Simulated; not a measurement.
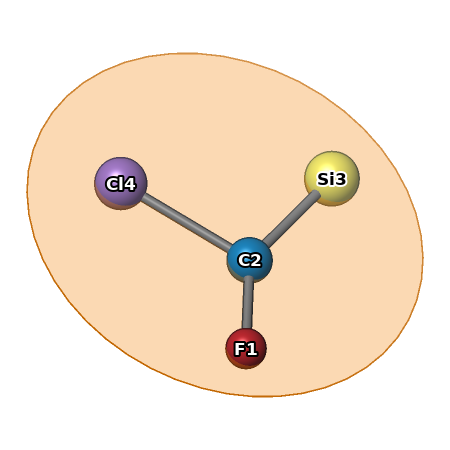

A disc through the centre of mass is drawn in. Distant atoms are faded towards the background colour. The computed structure is the end point of a PBE-D4/def2-SVP optimisation. No frequency run is at hand to confirm it as a minimum.

> Is the plane of the disc a mirror plane of the structure?

Yes. The reflection leaves F1, C2, Si3, Cl4 in place. The point group is Cs.

The calculation behind this (4 atoms in its input) took 11 s of wall time on 2 threads of Intel Xeon 6975P-C. The host was shared, so the time is rough. The program was a development build.
